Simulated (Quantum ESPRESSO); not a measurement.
# Collinear magnetic orders of CsNiCl3 with Quantum ESPRESSO

Wanted: the moments of CsNiCl3 and the energy of each order that was tried.

Program: Quantum ESPRESSO 7.5. Level of theory: LDA; plane waves with GBRV 1.5 LDA potentials, no spin-orbit coupling. Results are calculated unless marked as measured.

### 1. Starting point

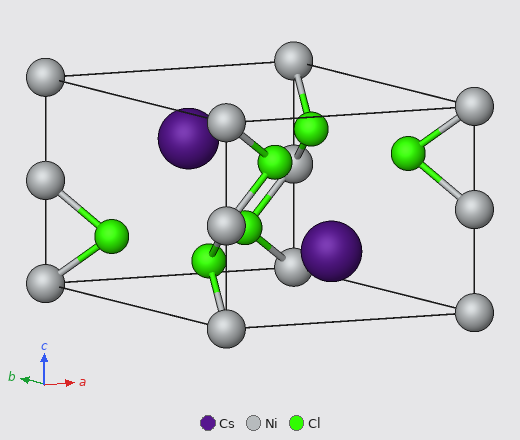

Start, viewed from a free direction; caesium purple, nickel light grey, chlorine green. Bonds to atoms that aren't drawn are left out. Some periodic images of atoms are drawn too.

The cell comes from the Crystallography Open Database.

### 2. Run 1, typed as ferro ++

The signs are those of the starting moments on the seeded atoms, the atoms that are given a moment.

Input file pw.in:

```
&CONTROL
  calculation = 'scf'
  prefix = 'pwscf'
  outdir = './tmp'
  pseudo_dir = './pseudo'
  disk_io = 'nowf'
/
&SYSTEM
  ibrav = 0
  celldm(1) = 8
  nat = 10
  ntyp = 3
  ecutwfc = 40
  ecutrho = 280
  nbnd = 64
  occupations = 'smearing'
  smearing = 'fd'
  degauss = 0.00367493
  nspin = 2
  starting_magnetization(1) = 0
  starting_magnetization(2) = 0.1111
  starting_magnetization(3) = 0
/
&ELECTRONS
  conv_thr = 2d-08
  electron_maxstep = 150
  mixing_beta = 0.3
/
ATOMIC_SPECIES
Cs    132.9055 cs_lda_v1.uspp.F.UPF
Ni     58.6934 ni_lda_v1.4.uspp.F.UPF
Cl     35.4500 cl_lda_v1.4.uspp.F.UPF
CELL_PARAMETERS alat
   1.6815019272686    0.0000000000000    0.0000000000000
  -0.8407509636343    1.4562233855177    0.0000000000000
   0.0000000000000    0.0000000000000    1.3956808509189
ATOMIC_POSITIONS crystal
Cs      0.3333333333    0.6666666667    0.7500000000
Cs      0.6666666667    0.3333333333    0.2500000000
Ni      0.0000000000    0.0000000000    0.0000000000
Ni      0.0000000000    0.0000000000    0.5000000000
Cl      0.1543200000    0.3086400000    0.2500000000
Cl      0.8456800000    0.1543200000    0.7500000000
Cl      0.6913600000    0.8456800000    0.2500000000
Cl      0.8456800000    0.6913600000    0.7500000000
Cl      0.1543200000    0.8456800000    0.2500000000
Cl      0.3086400000    0.1543200000    0.7500000000
K_POINTS automatic
4 4 4 0 0 0
```

The run is started by

```console
$ OMP_NUM_THREADS=1 mpirun -n 4 pw.x -nk 4 -in pw.in > pw.out
```

What it wrote:

```text
Program PWSCF v.7.5 starts

     Message from routine setup:
     using ibrav=0 with symmetry is DISCOURAGED, use correct ibrav instead

     K-points division:     npool     =       4
     Subspace diagonalization in iterative solution of the eigenvalue problem:

     G-vector sticks info
     --------------------
     sticks:   dense  smooth     PW     G-vecs:    dense   smooth      PW
     Sum        3481    1993    559               138383    59757    8909

     Using Slab Decomposition

     bravais-lattice index     =            0
     lattice parameter (alat)  =       8.0000  a.u.
     unit-cell volume          =    1749.7720 (a.u.)^3
     number of atoms/cell      =           10
     number of atomic types    =            3
     number of electrons       =        96.00
     number of Kohn-Sham states=           64
     kinetic-energy cutoff     =      40.0000  Ry
     charge density cutoff     =     280.0000  Ry
     scf convergence threshold =      2.0E-08
     mixing beta               =       0.3000
     number of iterations used =            8  plain     mixing
     Exchange-correlation=  SLA  PZ   NOGX NOGC
                           (   1   1   0   0   0   0   0)

     celldm(1)=   8.000000  celldm(2)=   0.000000  celldm(3)=   0.000000
     celldm(4)=   0.000000  celldm(5)=   0.000000  celldm(6)=   0.000000

     crystal axes: (cart. coord. in units of alat)
               a(1) = (   1.681502   0.000000   0.000000 )
               a(2) = (  -0.840751   1.456223   0.000000 )
               a(3) = (   0.000000   0.000000   1.395681 )

     reciprocal axes: (cart. coord. in units 2 pi/alat)
               b(1) = (  0.594706  0.343354 -0.000000 )
               b(2) = (  0.000000  0.686708  0.000000 )
               b(3) = (  0.000000 -0.000000  0.716496 )

     PseudoPot. # 1 for Cs read from file:
     cs_lda_v1.uspp.F.UPF
     Pseudo is Ultrasoft + core correction, Zval =  9.0
     Generated by new atomic code, or converted to UPF format
     Using radial grid of  905 points,  6 beta functions with:
                l(1) =   0
                l(2) =   0
                l(3) =   1
                l(4) =   1
                l(5) =   2
                l(6) =   2
     Q(r) pseudized with  6 coefficients,  rinner =    1.500   1.500   1.500
                                                       1.500   1.500

     PseudoPot. # 2 for Ni read from file:
     ni_lda_v1.4.uspp.F.UPF
     Pseudo is Ultrasoft + core correction, Zval = 18.0
     Generated by new atomic code, or converted to UPF format
     Using radial grid of  865 points,  6 beta functions with:
                l(1) =   0
                l(2) =   0
                l(3) =   1
                l(4) =   1
                l(5) =   2
                l(6) =   2
     Q(r) pseudized with 10 coefficients,  rinner =    0.980   0.980   0.980
                                                       0.980   0.980

     PseudoPot. # 3 for Cl read from file:
     cl_lda_v1.4.uspp.F.UPF
     Pseudo is Ultrasoft + core correction, Zval =  7.0
     Generated by new atomic code, or converted to UPF format
     Using radial grid of  909 points,  6 beta functions with:
                l(1) =   0
                l(2) =   0
                l(3) =   1
                l(4) =   1
                l(5) =   2
                l(6) =   2
     Q(r) pseudized with  8 coefficients,  rinner =    1.300   1.300   1.300
                                                       1.300   1.300

     atomic species   valence    mass     pseudopotential
     Cs                9.00   132.90550     Cs( 1.00)
     Ni               18.00    58.69340     Ni( 1.00)
     Cl                7.00    35.45000     Cl( 1.00)

     Starting magnetic structure
     atomic species   magnetization
     Cs              0.000
     Ni              0.111
     Cl              0.000

     24 Sym. Ops., with inversion, found (12 have fractional translation)

   Cartesian axes

     site n.     atom                  positions (alat units)
         1        Cs     tau(   1) = (  -0.0000000   0.9708156   1.0467606  )
         2        Cs     tau(   2) = (   0.8407510   0.4854078   0.3489202  )
         3        Ni     tau(   3) = (   0.0000000   0.0000000   0.0000000  )
         4        Ni     tau(   4) = (   0.0000000   0.0000000   0.6978404  )
         5        Cl     tau(   5) = (   0.0000000   0.4494488   0.3489202  )
         6        Cl     tau(   6) = (   1.2922679   0.2247244   1.0467606  )
         7        Cl     tau(   7) = (   0.4515169   1.2314990   0.3489202  )
         8        Cl     tau(   8) = (   0.8407510   1.0067746   1.0467606  )
         9        Cl     tau(   9) = (  -0.4515169   1.2314990   0.3489202  )
        10        Cl     tau(  10) = (   0.3892341   0.2247244   1.0467606  )

     number of k points=    12  Fermi-Dirac smearing, width (Ry)=  0.0037
                       cart. coord. in units 2pi/alat
        k(    1) = (   0.0000000   0.0000000   0.0000000), wk =   0.0156250
        k(    2) = (   0.0000000   0.0000000   0.1791240), wk =   0.0312500
        k(    3) = (   0.0000000   0.0000000  -0.3582481), wk =   0.0156250
        k(    4) = (   0.0000000   0.1716770   0.0000000), wk =   0.0937500
        k(    5) = (   0.0000000   0.1716770   0.1791240), wk =   0.1875000
        [... 7 further k-points ...]

     Dense  grid:   138383 G-vectors     FFT dimensions: (  72,  72,  60)

     Smooth grid:    59757 G-vectors     FFT dimensions: (  60,  60,  48)

     Check: negative core charge=   -0.000003
     Generating pointlists ...
     new r_m :   0.3471 (alat units)  2.7770 (a.u.) for type    1
     new r_m :   0.2347 (alat units)  1.8777 (a.u.) for type    2
     new r_m :   0.2347 (alat units)  1.8777 (a.u.) for type    3

     Initial potential from superposition of free atoms

     starting charge      91.9363, renormalised to      96.0000

     negative rho (up, down):  4.535E-02 4.535E-02
     Starting wfcs are   76 randomized atomic wfcs

     Self-consistent Calculation

     iteration #  1     ecut=    40.00 Ry     beta= 0.30
     Davidson diagonalization with overlap
     ethr =  1.00E-02,  avg # of iterations =  4.9

     negative rho (up, down):  4.446E-02 4.416E-02

     total energy              =   -1010.64223398 Ry
     estimated scf accuracy    <      10.21679119 Ry

     total magnetization       =     4.06 Bohr mag/cell
     absolute magnetization    =     4.34 Bohr mag/cell

     iteration #  2     ecut=    40.00 Ry     beta= 0.30
     Davidson diagonalization with overlap
     ethr =  1.00E-02,  avg # of iterations =  3.0

     negative rho (up, down):  4.378E-02 4.333E-02

     total energy              =   -1011.85924492 Ry
     estimated scf accuracy    <       8.36711369 Ry

     total magnetization       =     1.91 Bohr mag/cell
     absolute magnetization    =     2.01 Bohr mag/cell

     iteration #  3     ecut=    40.00 Ry     beta= 0.30
     Davidson diagonalization with overlap
     ethr =  8.72E-03,  avg # of iterations =  2.0

     negative rho (up, down):  4.315E-02 4.246E-02

     total energy              =   -1013.00097737 Ry
     estimated scf accuracy    <       0.45741632 Ry

     total magnetization       =     4.00 Bohr mag/cell
     absolute magnetization    =     4.11 Bohr mag/cell

     [... further iterations left out ...]

     iteration # 11     ecut=    40.00 Ry     beta= 0.30
     Davidson diagonalization with overlap
     ethr =  6.54E-09,  avg # of iterations =  2.0

     negative rho (up, down):  4.266E-02 4.105E-02

     total energy              =   -1013.04247934 Ry
     estimated scf accuracy    <       0.00000019 Ry

     total magnetization       =     4.00 Bohr mag/cell
     absolute magnetization    =     4.14 Bohr mag/cell

     iteration # 12     ecut=    40.00 Ry     beta= 0.30
     Davidson diagonalization with overlap
     ethr =  2.00E-10,  avg # of iterations =  4.5

     negative rho (up, down):  4.266E-02 4.105E-02

     total energy              =   -1013.04247954 Ry
     estimated scf accuracy    <       0.00000025 Ry

     total magnetization       =     4.00 Bohr mag/cell
     absolute magnetization    =     4.14 Bohr mag/cell

     iteration # 13     ecut=    40.00 Ry     beta= 0.30
     Davidson diagonalization with overlap
     ethr =  2.00E-10,  avg # of iterations =  2.0

     negative rho (up, down):  4.266E-02 4.105E-02

     total energy              =   -1013.04247959 Ry
     estimated scf accuracy    <       0.00000004 Ry

     total magnetization       =     4.00 Bohr mag/cell
     absolute magnetization    =     4.14 Bohr mag/cell

     iteration # 14     ecut=    40.00 Ry     beta= 0.30
     Davidson diagonalization with overlap
     ethr =  4.10E-11,  avg # of iterations =  2.7

     negative rho (up, down):  4.266E-02 4.105E-02

     Magnetic moment per site  (integrated on atomic sphere of radius R)
     atom   1 (R=0.347)  charge=  7.3875  magn=  0.0062
     atom   2 (R=0.347)  charge=  7.3875  magn=  0.0062
     atom   3 (R=0.235)  charge= 16.3006  magn=  1.4208
     atom   4 (R=0.235)  charge= 16.3006  magn=  1.4208
     atom   5 (R=0.235)  charge=  5.2225  magn=  0.1502
     atom   6 (R=0.235)  charge=  5.2225  magn=  0.1502
     atom   7 (R=0.235)  charge=  5.2225  magn=  0.1502
     atom   8 (R=0.235)  charge=  5.2225  magn=  0.1502
     atom   9 (R=0.235)  charge=  5.2225  magn=  0.1502
     atom  10 (R=0.235)  charge=  5.2225  magn=  0.1502

     End of self-consistent calculation

     [... lines left out ...]
     the Fermi energy is     4.9532 ev

!    total energy              =   -1013.04247964 Ry
     estimated scf accuracy    <          2.2E-09 Ry
     smearing contrib. (-TS)   =      -0.00004513 Ry
     internal energy E=F+TS    =   -1013.04243451 Ry

     The total energy is F=E-TS. E is the sum of the following terms:
     one-electron contribution =    -904.63802184 Ry
     hartree contribution      =     486.20504009 Ry
     xc contribution           =    -186.84236562 Ry
     ewald contribution        =    -407.76708713 Ry

     total magnetization       =     4.00 Bohr mag/cell
     absolute magnetization    =     4.14 Bohr mag/cell

     convergence has been achieved in  14 iterations

=------------------------------------------------------------------------------=
   JOB DONE.
=------------------------------------------------------------------------------=
```

Elapsed: 66 s, on 4 MPI ranks of Intel Xeon 6975P-C (Granite Rapids), shared host; peak memory 1.1 GiB.

Spin moment in the atom's sphere by atom:

```
atom  spin moment in the atom's sphere (μB)
 Cs1                                   0.01
 Cs2                                   0.01
 Ni3                                   1.42
 Ni4                                   1.42
 Cl5                                   0.15
 Cl6                                   0.15
 Cl7                                   0.15
 Cl8                                   0.15
 Cl9                                   0.15
Cl10                                   0.15
```

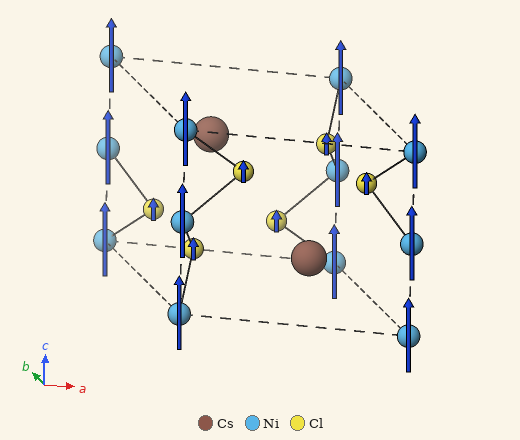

Spin moment in the atom's sphere as arrows, the longest 1.42 μB. Up and down stand for the sign. Arrows give size and sign along the axis of quantisation, drawn up and down the page. Each arrow also spans its atom, so small moments look longer than they are. Bonds to atoms that aren't drawn are left out. Some periodic images of atoms are drawn too.

Read from the output:

```yaml
smearing_term_ts: 6.14e-4 eV
magnetization: 4 μB
absolute_magnetization: 4.141 μB
final_state: ferromagnetic
```

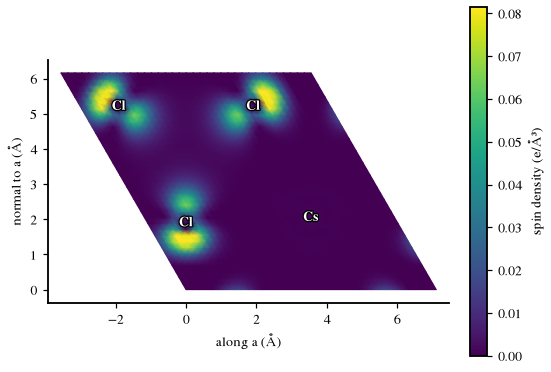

Spin density in the ab plane at fractional z = 0.250, with atoms of Cs and Cl within 0.2 Å of it.

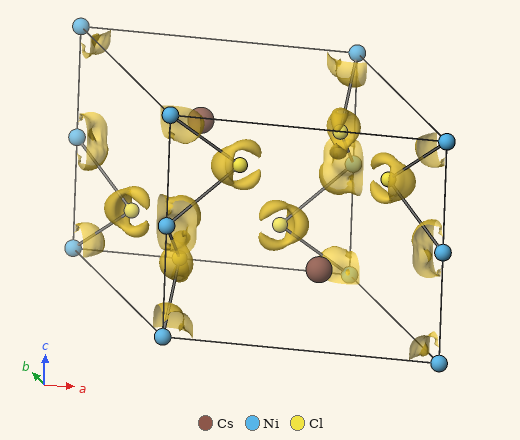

Surface of spin density = 0.067 e/Å³, which holds about 70 % of the integral of its size. Bonds to atoms that aren't drawn are left out.

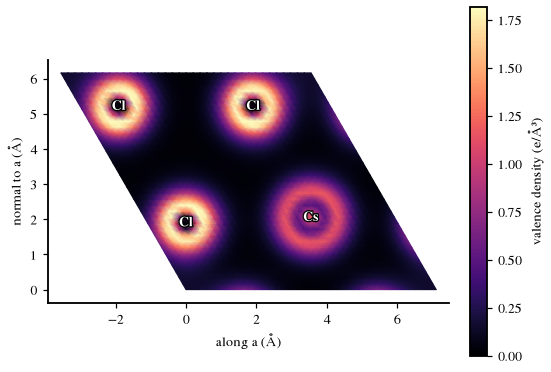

Valence density in the ab plane at fractional z = 0.250, with atoms of Cs and Cl within 0.2 Å of it. It is the smooth field of the valence electrons, not physical close to the nuclei.

(Continued in part 2 of 2.)

[Logs and program files are shortened in this print: banners, set-up blocks, solver, clock and traceback lines can be left out without a mark of their own.]

[Logs are printed without paths, hosts, clocks, repeated set-up lines and the standing remarks that a program may print on its own settings, such as how far it seeks lower states.]

[Hosts, paths, dates, database ids (printed as entryN), source tags and the programs' standing remarks are cut or masked in the printed files.]

[Where a cell is said to come from a database of computed structures, the database is the Materials Project.]
